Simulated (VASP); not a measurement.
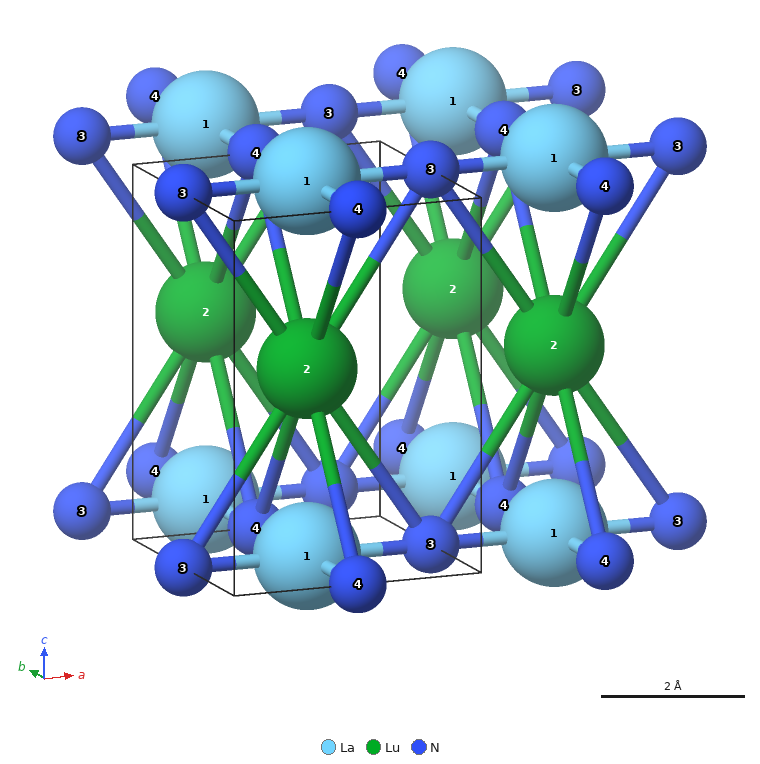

The input geometry (ball-and-stick view of the cell of the calculation, repeated 2 × 2 × 1, seen slightly off an axis; atoms are numbered from 1 in the order of the input).

## LaLuN2: geometry relaxation (part 1 of 6)

LaLuN2 (P4/mmm, 4 atoms in the cell), computed with Kohn-Sham DFT of a periodic cell, PBE, VASP PAW PBE potentials, recommended, no spin polarisation (VASP 6.6.1).

The structure was built on a prototype by a generator; it need not be a known phase. The run did not end well.

INCAR:
```
SYSTEM = LaLuN2
  PREC = Normal
  ENCUT = 520
  EDIFF = 1E-4
  ISMEAR = 0
  SIGMA = 0.15
  LREAL = .False.
  LASPH = .True.
  NELM = 60
  ALGO = Fast
  ISIF = 3
  LWAVE = .False.
  LCHARG = .False.
  GGA = PE
  IBRION = 2
  NSW = 24
  EDIFFG = -0.08
```

KPOINTS:
```
regular mesh
0
Gamma
  4 4 3
  0 0 0
```

POSCAR:
```
LaLuN2
1.0
    3.7412540700      0.0000000000      0.0000000000
    0.0000000000      3.7412540700      0.0000000000
    0.0000000000      0.0000000000      5.3933532000
La Lu N
1 1 2
Direct
    0.5000000000      0.5000000000      0.0000000000
    0.5000000000      0.5000000000      0.5000000000
    0.0000000000      0.5000000000      0.0000000000
    0.5000000000      0.0000000000      0.0000000000
```

Command:
```bash
cat potpaw_PBE.64/La/POTCAR potpaw_PBE.64/Lu/POTCAR potpaw_PBE.64/N/POTCAR > POTCAR
mpirun -np 1 vasp_std > vasp.out
```

OSZICAR:
```
N       E                     dE             d eps       ncg     rms          rms(c)
DAV:   1     0.420520805756E+03    0.42052E+03   -0.18939E+04   832   0.461E+03
DAV:   2     0.616473018825E+02   -0.35887E+03   -0.34438E+03   840   0.494E+02
DAV:   3    -0.198309974758E+02   -0.81478E+02   -0.78475E+02  1038   0.224E+02
DAV:   4    -0.299487862481E+02   -0.10118E+02   -0.99679E+01  1192   0.654E+01
DAV:   5    -0.308753053357E+02   -0.92652E+00   -0.92008E+00  1120   0.181E+01    0.297E+01
RMM:   6    -0.126904752287E+02    0.18185E+02   -0.51640E+01  1049   0.627E+01    0.153E+01
RMM:   7    -0.151796544965E+02   -0.24892E+01   -0.32658E+01  1107   0.286E+01    0.869E+00
RMM:   8    -0.152808292887E+02   -0.10117E+00   -0.68033E+00  1028   0.155E+01    0.257E+00
RMM:   9    -0.154003463937E+02   -0.11952E+00   -0.23113E+00  1110   0.791E+00    0.944E-01
RMM:  10    -0.155013890820E+02   -0.10104E+00   -0.11560E+00  1108   0.500E+00    0.503E-01
RMM:  11    -0.155670318523E+02   -0.65643E-01   -0.75783E-01  1150   0.349E+00    0.424E-01
RMM:  12    -0.156227289405E+02   -0.55697E-01   -0.56941E-01  1157   0.307E+00    0.259E-01
RMM:  13    -0.156674712115E+02   -0.44742E-01   -0.43075E-01  1128   0.272E+00    0.233E-01
RMM:  14    -0.156967293310E+02   -0.29258E-01   -0.33000E-01  1081   0.242E+00    0.517E-02
RMM:  15    -0.157237149110E+02   -0.26986E-01   -0.26499E-01   990   0.213E+00    0.713E-02
RMM:  16    -0.157470271977E+02   -0.23312E-01   -0.23367E-01   919   0.195E+00    0.798E-02
RMM:  17    -0.157679629490E+02   -0.20936E-01   -0.20398E-01   869   0.184E+00    0.239E-01
RMM:  18    -0.157868963252E+02   -0.18933E-01   -0.19647E-01   823   0.178E+00    0.244E-01
RMM:  19    -0.158001648613E+02   -0.13269E-01   -0.15308E-01   821   0.171E+00    0.182E-01
RMM:  20    -0.158137901908E+02   -0.13625E-01   -0.14487E-01   775   0.166E+00    0.214E-01
RMM:  21    -0.158263948595E+02   -0.12605E-01   -0.13417E-01   741   0.158E+00    0.252E-01
RMM:  22    -0.158392426723E+02   -0.12848E-01   -0.13641E-01   697   0.154E+00    0.294E-01
RMM:  23    -0.158496790441E+02   -0.10436E-01   -0.11434E-01   701   0.151E+00    0.323E-01
RMM:  24    -0.158606897071E+02   -0.11011E-01   -0.11935E-01   685   0.149E+00    0.358E-01
RMM:  25    -0.158713975842E+02   -0.10708E-01   -0.11238E-01   674   0.147E+00    0.404E-01
RMM:  26    -0.158815309964E+02   -0.10133E-01   -0.10990E-01   666   0.146E+00    0.436E-01
RMM:  27    -0.158916253298E+02   -0.10094E-01   -0.10820E-01   662   0.141E+00    0.465E-01
RMM:  28    -0.159012451742E+02   -0.96198E-02   -0.10509E-01   650   0.136E+00    0.492E-01
RMM:  29    -0.159106846583E+02   -0.94395E-02   -0.10049E-01   653   0.134E+00    0.526E-01
RMM:  30    -0.159197354736E+02   -0.90508E-02   -0.10006E-01   626   0.130E+00    0.551E-01
RMM:  31    -0.159280142661E+02   -0.82788E-02   -0.94245E-02   624   0.129E+00    0.567E-01
RMM:  32    -0.159357689136E+02   -0.77546E-02   -0.93100E-02   630   0.127E+00    0.573E-01
RMM:  33    -0.159434757772E+02   -0.77069E-02   -0.87663E-02   614   0.125E+00    0.587E-01
RMM:  34    -0.159495483293E+02   -0.60726E-02   -0.85610E-02   640   0.125E+00    0.563E-01
RMM:  35    -0.159544606058E+02   -0.49123E-02   -0.80212E-02   659   0.126E+00    0.517E-01
RMM:  36    -0.159606553599E+02   -0.61948E-02   -0.77638E-02   650   0.128E+00    0.514E-01
RMM:  37    -0.159677167608E+02   -0.70614E-02   -0.74134E-02   619   0.124E+00    0.542E-01
RMM:  38    -0.159742209033E+02   -0.65041E-02   -0.73019E-02   596   0.118E+00    0.561E-01
RMM:  39    -0.159803612138E+02   -0.61403E-02   -0.70586E-02   595   0.116E+00    0.574E-01
RMM:  40    -0.159871792695E+02   -0.68181E-02   -0.70305E-02   585   0.113E+00    0.607E-01
RMM:  41    -0.159928162759E+02   -0.56370E-02   -0.65791E-02   570   0.106E+00    0.618E-01
RMM:  42    -0.159987281491E+02   -0.59119E-02   -0.66204E-02   562   0.107E+00    0.637E-01
RMM:  43    -0.160045073928E+02   -0.57792E-02   -0.61950E-02   560   0.104E+00    0.659E-01
RMM:  44    -0.160100441301E+02   -0.55367E-02   -0.62877E-02   541   0.104E+00    0.676E-01
RMM:  45    -0.160150553342E+02   -0.50112E-02   -0.57753E-02   530   0.102E+00    0.689E-01
RMM:  46    -0.160201026228E+02   -0.50473E-02   -0.58940E-02   529   0.103E+00    0.703E-01
RMM:  47    -0.160248708760E+02   -0.47683E-02   -0.54070E-02   525   0.102E+00    0.718E-01
RMM:  48    -0.160296441950E+02   -0.47733E-02   -0.55955E-02   517   0.102E+00    0.731E-01
RMM:  49    -0.160340157427E+02   -0.43715E-02   -0.50544E-02   511   0.102E+00    0.744E-01
RMM:  50    -0.160379762572E+02   -0.39605E-02   -0.52452E-02   553   0.105E+00    0.747E-01
RMM:  51    -0.160411897381E+02   -0.32135E-02   -0.46984E-02   564   0.104E+00    0.744E-01
RMM:  52    -0.160445992186E+02   -0.34095E-02   -0.48699E-02   549   0.104E+00    0.740E-01
RMM:  53    -0.160484179516E+02   -0.38187E-02   -0.43883E-02   545   0.104E+00    0.754E-01
RMM:  54    -0.160523612782E+02   -0.39433E-02   -0.46617E-02   522   0.101E+00    0.768E-01
RMM:  55    -0.160557796157E+02   -0.34183E-02   -0.40857E-02   499   0.973E-01    0.779E-01
RMM:  56    -0.160599607318E+02   -0.41811E-02   -0.45348E-02   492   0.956E-01    0.800E-01
RMM:  57    -0.160637521758E+02   -0.37914E-02   -0.38050E-02   519   0.963E-01    0.825E-01
RMM:  58    -0.160674270300E+02   -0.36749E-02   -0.43813E-02   530   0.988E-01    0.840E-01
RMM:  59    -0.160705107992E+02   -0.30838E-02   -0.34946E-02   488   0.953E-01    0.856E-01
RMM:  60    -0.160740587286E+02   -0.35479E-02   -0.42641E-02   488   0.941E-01
   1 F= -.16074059E+02 E0= -.16055228E+02  d E =-.160741E+02
       N       E                     dE             d eps       ncg     rms          rms(c)
DAV:   1    -0.138109790682E+03   -0.12204E+03   -0.16085E+03   823   0.555E+02    0.762E+01
RMM:   2    -0.123346814604E+02    0.12578E+03   -0.38968E+02   990   0.287E+02    0.416E+01
RMM:   3    -0.196625746569E+02   -0.73279E+01   -0.33850E+02  1117   0.139E+02    0.310E+01
RMM:   4    -0.147903142060E+02    0.48723E+01   -0.62283E+01  1010   0.742E+01    0.177E+01
RMM:   5    -0.148570136756E+02   -0.66699E-01   -0.17079E+01  1119   0.259E+01    0.152E+01
RMM:   6    -0.116020142313E+02    0.32550E+01   -0.23170E+01  1032   0.302E+01    0.103E+01
RMM:   7    -0.136449321064E+02   -0.20429E+01   -0.71081E+00  1070   0.154E+01    0.113E+01
RMM:   8    -0.149217006616E+02   -0.12768E+01   -0.72853E+00  1134   0.143E+01    0.751E+00
RMM:   9    -0.168714497109E+02   -0.19497E+01   -0.11182E+01  1033   0.176E+01    0.678E+00
RMM:  10    -0.170552150490E+02   -0.18377E+00   -0.38650E+00  1151   0.838E+00    0.678E+00
RMM:  11    -0.199237551265E+02   -0.28685E+01   -0.78222E+00  1108   0.112E+01    0.114E+01
RMM:  12    -0.208195323885E+02   -0.89578E+00   -0.48137E+00  1164   0.679E+00    0.126E+01
RMM:  13    -0.173086086318E+02    0.35109E+01   -0.35716E+00  1070   0.141E+01    0.686E+00
RMM:  14    -0.170432445912E+02    0.26536E+00   -0.26221E+00  1057   0.969E+00    0.466E+00
RMM:  15    -0.169172098721E+02    0.12603E+00   -0.18533E+00  1081   0.592E+00    0.285E+00
RMM:  16    -0.169655454294E+02   -0.48336E-01   -0.15559E+00  1083   0.400E+00    0.185E+00
RMM:  17    -0.170000065116E+02   -0.34461E-01   -0.11076E+00  1107   0.349E+00    0.110E+00
RMM:  18    -0.170312194432E+02   -0.31213E-01   -0.84834E-01  1055   0.409E+00    0.892E-01
RMM:  19    -0.171221030819E+02   -0.90884E-01   -0.10309E+00  1072   0.342E+00    0.774E-01
RMM:  20    -0.171532275900E+02   -0.31125E-01   -0.47358E-01  1000   0.359E+00    0.614E-01
RMM:  21    -0.171917773844E+02   -0.38550E-01   -0.44828E-01   977   0.218E+00    0.569E-01
RMM:  22    -0.172319687710E+02   -0.40191E-01   -0.31909E-01   966   0.206E+00    0.575E-01
RMM:  23    -0.173123902017E+02   -0.80421E-01   -0.54604E-01  1040   0.237E+00    0.107E+00
RMM:  24    -0.173704020460E+02   -0.58012E-01   -0.39414E-01   876   0.210E+00    0.128E+00
RMM:  25    -0.174252943435E+02   -0.54892E-01   -0.46184E-01   798   0.180E+00    0.144E+00
RMM:  26    -0.174583424036E+02   -0.33048E-01   -0.33029E-01   721   0.162E+00    0.151E+00
RMM:  27    -0.175140699959E+02   -0.55728E-01   -0.44720E-01   763   0.171E+00    0.161E+00
RMM:  28    -0.175464659678E+02   -0.32396E-01   -0.35228E-01   704   0.160E+00    0.160E+00
RMM:  29    -0.175751478148E+02   -0.28682E-01   -0.38361E-01   695   0.154E+00    0.154E+00
RMM:  30    -0.175860310600E+02   -0.10883E-01   -0.24541E-01   731   0.153E+00    0.145E+00
RMM:  31    -0.175773764670E+02    0.86546E-02   -0.33058E-01   968   0.184E+00    0.115E+00
RMM:  32    -0.175912636496E+02   -0.13887E-01   -0.21604E-01   739   0.155E+00    0.105E+00
RMM:  33    -0.176087358094E+02   -0.17472E-01   -0.25317E-01   822   0.159E+00    0.941E-01
RMM:  34    -0.176259801402E+02   -0.17244E-01   -0.19272E-01   711   0.147E+00    0.896E-01
RMM:  35    -0.176478281636E+02   -0.21848E-01   -0.23032E-01   660   0.146E+00    0.871E-01
RMM:  36    -0.176622844088E+02   -0.14456E-01   -0.18346E-01   655   0.145E+00    0.810E-01
RMM:  37    -0.176832968115E+02   -0.21012E-01   -0.21618E-01   637   0.147E+00    0.802E-01
RMM:  38    -0.177009502070E+02   -0.17653E-01   -0.17263E-01   620   0.140E+00    0.815E-01
RMM:  39    -0.177182712587E+02   -0.17321E-01   -0.20099E-01   632   0.142E+00    0.787E-01
RMM:  40    -0.177327660845E+02   -0.14495E-01   -0.15606E-01   635   0.138E+00    0.788E-01
RMM:  41    -0.177498475692E+02   -0.17081E-01   -0.17994E-01   612   0.134E+00    0.789E-01
RMM:  42    -0.177644945874E+02   -0.14647E-01   -0.15011E-01   590   0.129E+00    0.806E-01
RMM:  43    -0.177798122324E+02   -0.15318E-01   -0.16500E-01   573   0.131E+00    0.806E-01
RMM:  44    -0.177925713858E+02   -0.12759E-01   -0.14672E-01   601   0.132E+00    0.807E-01
RMM:  45    -0.178064108265E+02   -0.13839E-01   -0.16023E-01   660   0.136E+00    0.814E-01
RMM:  46    -0.178193350031E+02   -0.12924E-01   -0.14821E-01   641   0.136E+00    0.844E-01
RMM:  47    -0.178336574060E+02   -0.14322E-01   -0.15454E-01   683   0.144E+00    0.866E-01
RMM:  48    -0.178468544803E+02   -0.13197E-01   -0.15705E-01   676   0.141E+00    0.878E-01
RMM:  49    -0.178598887916E+02   -0.13034E-01   -0.15116E-01   639   0.141E+00    0.903E-01
RMM:  50    -0.178749457662E+02   -0.15057E-01   -0.16362E-01   627   0.137E+00    0.960E-01
RMM:  51    -0.178885254836E+02   -0.13580E-01   -0.15658E-01   608   0.136E+00    0.907E-01
RMM:  52    -0.179049034864E+02   -0.16378E-01   -0.17676E-01   691   0.138E+00    0.958E-01
RMM:  53    -0.179182543290E+02   -0.13351E-01   -0.16264E-01   632   0.139E+00    0.911E-01
RMM:  54    -0.179353816524E+02   -0.17127E-01   -0.19100E-01   590   0.134E+00    0.933E-01
RMM:  55    -0.179509021997E+02   -0.15521E-01   -0.17256E-01   566   0.131E+00    0.948E-01
RMM:  56    -0.179698150688E+02   -0.18913E-01   -0.21813E-01   587   0.134E+00    0.930E-01
RMM:  57    -0.179827718314E+02   -0.12957E-01   -0.17878E-01   786   0.153E+00    0.826E-01
RMM:  58    -0.180054070809E+02   -0.22635E-01   -0.24911E-01   626   0.139E+00    0.852E-01
RMM:  59    -0.180225917693E+02   -0.17185E-01   -0.18690E-01   621   0.141E+00    0.882E-01
RMM:  60    -0.180446431842E+02   -0.22051E-01   -0.24344E-01   623   0.137E+00
   2 F= -.18044643E+02 E0= -.18032459E+02  d E =-.197058E+01
       N       E                     dE             d eps       ncg     rms          rms(c)
DAV:   1    -0.219923957148E+02   -0.39698E+01   -0.55607E+01  1113   0.990E+01    0.126E+01
RMM:   2    -0.184834561737E+02    0.35089E+01   -0.12655E+01   934   0.390E+01    0.583E+00
RMM:   3    -0.177576080352E+02    0.72585E+00   -0.41622E+00  1036   0.173E+01    0.160E+00
RMM:   4    -0.178357067341E+02   -0.78099E-01   -0.13389E+00  1094   0.882E+00    0.928E-01
RMM:   5    -0.179089205599E+02   -0.73214E-01   -0.91695E-01  1033   0.674E+00    0.413E-01
RMM:   6    -0.179831535901E+02   -0.74233E-01   -0.59992E-01  1083   0.478E+00    0.330E-01
RMM:   7    -0.180438330783E+02   -0.60679E-01   -0.52516E-01  1082   0.382E+00    0.185E-01
RMM:   8    -0.180921313775E+02   -0.48298E-01   -0.44087E-01   983   0.397E+00    0.968E-02
RMM:   9    -0.181376074465E+02   -0.45476E-01   -0.44724E-01  1009   0.341E+00    0.739E-02
RMM:  10    -0.181778937917E+02   -0.40286E-01   -0.40142E-01   905   0.315E+00    0.129E-01
RMM:  11    -0.182193675364E+02   -0.41474E-01   -0.42349E-01   834   0.302E+00    0.241E-01
RMM:  12    -0.182598508811E+02   -0.40483E-01   -0.42029E-01   805   0.293E+00    0.252E-01
RMM:  13    -0.183111139170E+02   -0.51263E-01   -0.52898E-01   767   0.282E+00    0.353E-01
RMM:  14    -0.183531630660E+02   -0.42049E-01   -0.43676E-01   732   0.274E+00    0.413E-01
RMM:  15    -0.183837885893E+02   -0.30626E-01   -0.33205E-01   722   0.268E+00    0.439E-01
RMM:  16    -0.183957639638E+02   -0.11975E-01   -0.15077E-01   703   0.266E+00    0.438E-01
RMM:  17    -0.184031275038E+02   -0.73635E-02   -0.10281E-01   689   0.260E+00    0.460E-01
RMM:  18    -0.184065906829E+02   -0.34632E-02   -0.63017E-02   673   0.259E+00    0.485E-01
RMM:  19    -0.184104430445E+02   -0.38524E-02   -0.66988E-02   664   0.256E+00    0.509E-01
RMM:  20    -0.184084989036E+02    0.19441E-02   -0.10436E-02   659   0.253E+00    0.516E-01
RMM:  21    -0.184111711254E+02   -0.26722E-02   -0.58578E-02   640   0.252E+00    0.515E-01
RMM:  22    -0.184086573795E+02    0.25137E-02   -0.71101E-03   629   0.254E+00    0.508E-01
RMM:  23    -0.184117113904E+02   -0.30540E-02   -0.63659E-02   625   0.256E+00    0.508E-01
RMM:  24    -0.184089890628E+02    0.27223E-02   -0.79622E-03   610   0.255E+00    0.513E-01
RMM:  25    -0.184122438784E+02   -0.32548E-02   -0.67121E-02   596   0.253E+00    0.519E-01
RMM:  26    -0.184098730092E+02    0.23709E-02   -0.12063E-02   595   0.258E+00    0.519E-01
RMM:  27    -0.184131940838E+02   -0.33211E-02   -0.69745E-02   593   0.258E+00    0.530E-01
RMM:  28    -0.184112451497E+02    0.19489E-02   -0.17841E-02   589   0.262E+00    0.532E-01
RMM:  29    -0.184148765462E+02   -0.36314E-02   -0.75054E-02   582   0.264E+00    0.537E-01
RMM:  30    -0.184133784846E+02    0.14981E-02   -0.24340E-02   583   0.265E+00    0.536E-01
RMM:  31    -0.184176718481E+02   -0.42934E-02   -0.83132E-02   577   0.268E+00    0.544E-01
RMM:  32    -0.184163741957E+02    0.12977E-02   -0.28320E-02   580   0.268E+00    0.542E-01
RMM:  33    -0.184212972973E+02   -0.49231E-02   -0.91595E-02   582   0.271E+00    0.548E-01
RMM:  34    -0.184201499598E+02    0.11473E-02   -0.31796E-02   570   0.269E+00    0.543E-01
RMM:  35    -0.184259643345E+02   -0.58144E-02   -0.10107E-01   568   0.272E+00    0.567E-01
RMM:  36    -0.184247009407E+02    0.12634E-02   -0.30998E-02   574   0.272E+00    0.580E-01
RMM:  37    -0.184308420582E+02   -0.61411E-02   -0.10720E-01   572   0.274E+00    0.591E-01
RMM:  38    -0.184292903047E+02    0.15518E-02   -0.31097E-02   551   0.272E+00    0.593E-01
RMM:  39    -0.184357073503E+02   -0.64170E-02   -0.11227E-01   555   0.277E+00    0.605E-01
RMM:  40    -0.184337901437E+02    0.19172E-02   -0.29537E-02   539   0.276E+00    0.609E-01
RMM:  41    -0.184405237732E+02   -0.67336E-02   -0.11794E-01   533   0.281E+00    0.623E-01
RMM:  42    -0.184381167352E+02    0.24070E-02   -0.27385E-02   535   0.282E+00    0.626E-01
RMM:  43    -0.184451372878E+02   -0.70206E-02   -0.12360E-01   530   0.283E+00    0.640E-01
RMM:  44    -0.184422389006E+02    0.28984E-02   -0.25250E-02   517   0.283E+00    0.643E-01
RMM:  45    -0.184495741816E+02   -0.73353E-02   -0.12988E-01   504   0.287E+00    0.658E-01
RMM:  46    -0.184461914374E+02    0.33827E-02   -0.23343E-02   515   0.287E+00    0.660E-01
RMM:  47    -0.184537973696E+02   -0.76059E-02   -0.13783E-01   560   0.292E+00    0.659E-01
RMM:  48    -0.184499373493E+02    0.38600E-02   -0.21430E-02   551   0.289E+00    0.663E-01
RMM:  49    -0.184580736017E+02   -0.81363E-02   -0.14369E-01   518   0.290E+00    0.679E-01
RMM:  50    -0.184536102703E+02    0.44633E-02   -0.17655E-02   504   0.288E+00    0.681E-01
RMM:  51    -0.184621624040E+02   -0.85521E-02   -0.15067E-01   496   0.291E+00    0.698E-01
RMM:  52    -0.184580308811E+02    0.41315E-02   -0.23961E-02   691   0.312E+00    0.667E-01
RMM:  53    -0.184701562408E+02   -0.12125E-01   -0.18946E-01   605   0.307E+00    0.672E-01
RMM:  54    -0.184646666049E+02    0.54896E-02   -0.11827E-02   566   0.303E+00    0.677E-01
RMM:  55    -0.184762391773E+02   -0.11573E-01   -0.18626E-01   554   0.299E+00    0.690E-01
RMM:  56    -0.184692528511E+02    0.69863E-02    0.14200E-03   565   0.300E+00    0.695E-01
RMM:  57    -0.184746684015E+02   -0.54156E-02   -0.12452E-01   763   0.331E+00    0.827E-01
RMM:  58    -0.184663021341E+02    0.83663E-02    0.66814E-03   685   0.319E+00    0.792E-01
RMM:  59    -0.184706318731E+02   -0.43297E-02   -0.12666E-01   623   0.320E+00    0.769E-01
RMM:  60    -0.184617293120E+02    0.89026E-02    0.11974E-02   584   0.317E+00
   3 F= -.18461729E+02 E0= -.18438027E+02  d E =-.238767E+01
       N       E                     dE             d eps       ncg     rms          rms(c)
DAV:   1    -0.190000951125E+02   -0.52946E+00   -0.68972E+00  1112   0.239E+01    0.175E+00
RMM:   2    -0.190258936841E+02   -0.25799E-01   -0.69430E-01   961   0.705E+00    0.805E-01
```

The PBE cell relaxation behind this (4 atoms in its input) lasted 11 min of wall time on one MPI rank of Intel Xeon Platinum 8488C (Sapphire Rapids). The host was shared with other jobs.
